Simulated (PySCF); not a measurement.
**NMR shielding calculation, with input and output: C6H10ClFO**

C6H10ClFO, computed with GIAO PBE0/pcSseg-1 NMR shielding, non-relativistic, IEF-PCM dichloromethane (PySCF 2.14.0).

The geometry comes from this level: GFN2-xTB. Figures and captions count atoms from 1; the log counts them from 0 in places.

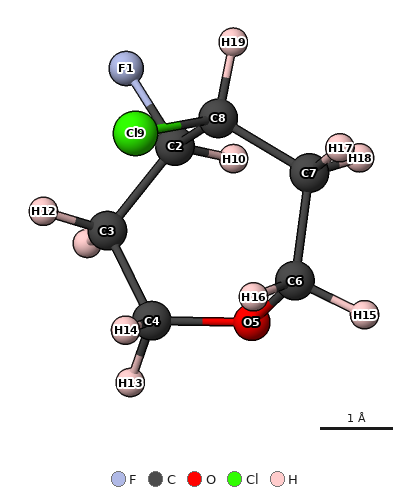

Fig. 1: The structure as given in the input (ball-and-stick view, seen at a tilt; atoms are numbered from 1 in the order of the input).

Input file
```
{"job": {"xc": "PBE0", "basis": "pcSseg-1", "solvent": "dichloromethane", "kind": "nmr", "pop": false}, "charge": 0, "multiplicity": 1}
F     -2.713127    -0.216891    -0.464428
C     -1.330614    -0.165904    -0.479121
C     -0.807290    -1.504246     0.029995
C      0.729496    -1.547374     0.137146
O      1.405278    -0.607415    -0.667354
C      1.612674     0.652300    -0.073432
C      0.440104     1.627877    -0.230647
C     -0.883725     1.079883     0.288856
Cl    -0.776394     0.775428     2.050182
H     -1.053448    -0.030149    -1.533154
H     -1.162280    -2.267797    -0.663566
H     -1.250546    -1.704118     1.006112
H      1.085261    -2.525493    -0.197682
H      1.029966    -1.412697     1.184120
H      2.488029     1.074077    -0.575923
H      1.845893     0.530898     0.992953
H      0.686690     2.547441     0.301932
H      0.310634     1.866790    -1.288390
H     -1.666404     1.836641     0.174939
```

The first line tells a small driver script what to run in PySCF; the rest is the geometry in Å.

Hardware: 1 CPU thread, shared host.

Run as:
```bash
OMP_NUM_THREADS=1 python <driver script> task.json out
```

Output
```
coarse grid: 16512 points
cycle   1  E = -869.0944284197  dE =  1.167e+00  |g| = 6.909e-01  |ddm| = 3.825e+00
cycle   2  E = -869.0285167868  dE =  6.591e-02  |g| = 9.527e-01  |ddm| = 1.292e+00
cycle   3  E = -869.1789363862  dE = -1.504e-01  |g| = 8.244e-02  |ddm| = 8.208e-01
cycle   4  E = -869.1800955966  dE = -1.159e-03  |g| = 3.548e-02  |ddm| = 8.460e-02
cycle   5  E = -869.1803763238  dE = -2.807e-04  |g| = 5.899e-03  |ddm| = 3.189e-02
cycle   6  E = -869.1803833421  dE = -7.018e-06  |g| = 1.544e-03  |ddm| = 6.379e-03
final grid: 155528 points
cycle   7  E = -869.2527407486  dE = -6.196e-05  |g| = 1.311e-02  |ddm| = 3.688e-02
cycle   8  E = -869.2527073394  dE =  3.341e-05  |g| = 1.887e-02  |ddm| = 2.258e-02
cycle   9  E = -869.2527745039  dE = -6.716e-05  |g| = 1.393e-03  |ddm| = 1.375e-02
cycle  10  E = -869.2527748387  dE = -3.349e-07  |g| = 3.175e-04  |ddm| = 1.450e-03
cycle  11  E = -869.2527748585  dE = -1.980e-08  |g| = 6.709e-05  |ddm| = 3.433e-04
cycle  12  E = -869.2527748594  dE = -8.997e-10  |g| = 1.878e-05  |ddm| = 8.978e-05
```

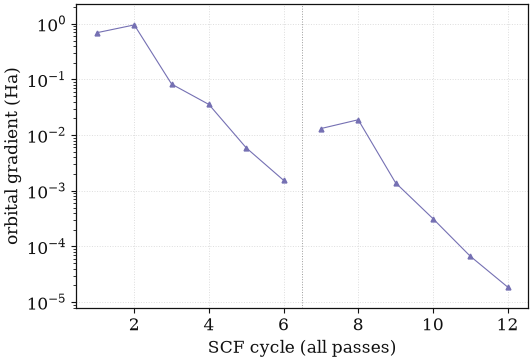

Fig. 2: Convergence of the self-consistent field: orbital gradient against the SCF cycle. The dotted line marks the change from a coarse to the final integration grid. The first 6 cycles use a coarse grid, the final grid takes over at cycle 7, and the field converges after 12 cycles in all.

```
converged SCF energy = -869.2527748594

GIAO shielding tensors (ppm)
atom      isotropic    diamagn.    paramagn.     s11        s22        s33       span
  0 F      376.847     472.213     -95.366    313.433    400.366    416.743    103.310
  1 C       88.996     243.677    -154.680     57.585     73.137    136.267     78.682
  2 C      151.047     249.676     -98.629    123.400    159.122    170.620     47.220
  3 C      116.700     242.696    -125.996     83.128     97.534    169.438     86.310
  4 O      297.289     397.265     -99.976    272.681    295.716    323.470     50.789
  5 C      113.543     243.019    -129.476     80.706     89.849    170.075     89.369
  6 C      147.314     248.748    -101.434    138.410    149.568    153.963     15.553
  7 C      113.568     247.915    -134.347     90.688    115.759    134.257     43.569
  8 Cl     872.539    1147.932    -275.393    748.020    812.083   1057.514    309.495
  9 H       26.233      30.299      -4.066     22.728     27.589     28.383      5.655
 10 H       29.086      29.156      -0.070     24.379     27.775     35.102     10.723
 11 H       29.450      30.135      -0.685     25.941     29.235     33.175      7.235
 12 H       27.327      27.729      -0.403     22.178     26.783     33.019     10.841
 13 H       28.008      28.964      -0.956     24.189     27.984     31.850      7.661
 14 H       27.465      27.795      -0.330     21.953     26.694     33.747     11.794
 15 H       27.864      28.978      -1.114     23.494     28.213     31.885      8.391
 16 H       29.957      29.572       0.385     25.466     27.900     36.504     11.038
 17 H       29.491      30.009      -0.518     25.394     27.034     36.044     10.650
 18 H       26.718      30.111      -3.393     23.123     24.736     32.297      9.174
```

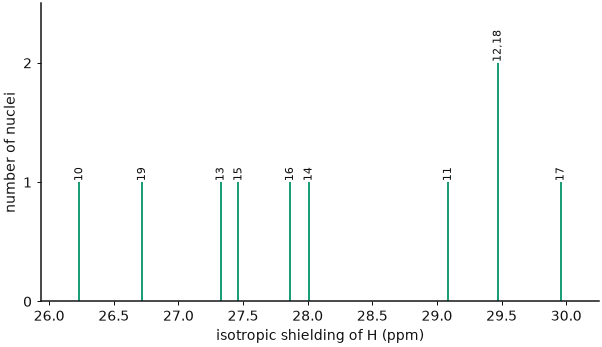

Fig. 3: Isotropic shieldings of the hydrogen nuclei in this fixed geometry, labelled by atom number; shielding grows to the right, so chemical shift grows to the left. The least shielded is H10 (26.2 ppm), the most shielded H17 (30.0 ppm).

Results in brief

```json
{"quantity": "outcome", "value": "converged"}
{"quantity": "total energy", "value": "−869.252775 hartree"}
{"quantity": "HOMO", "value": "−7.47 eV"}
{"quantity": "LUMO", "value": "0.93 eV"}
{"quantity": "dipole moment", "value": "2.10 D"}
{"quantity": "isotropic shielding, F", "value": "376.8 ppm"}
{"quantity": "isotropic shielding, C", "value": "89.0 to 151.0 ppm"}
{"quantity": "isotropic shielding, O", "value": "297.3 ppm"}
{"quantity": "isotropic shielding, Cl", "value": "872.5 ppm"}
{"quantity": "isotropic shielding, H", "value": "26.2 to 30.0 ppm"}
{"quantity": "wall time", "value": "31 s"}
{"quantity": "peak memory", "value": "1.1 GiB"}
```

Hardware: one thread of Intel Xeon Platinum 8581C. The machine was shared with other jobs.
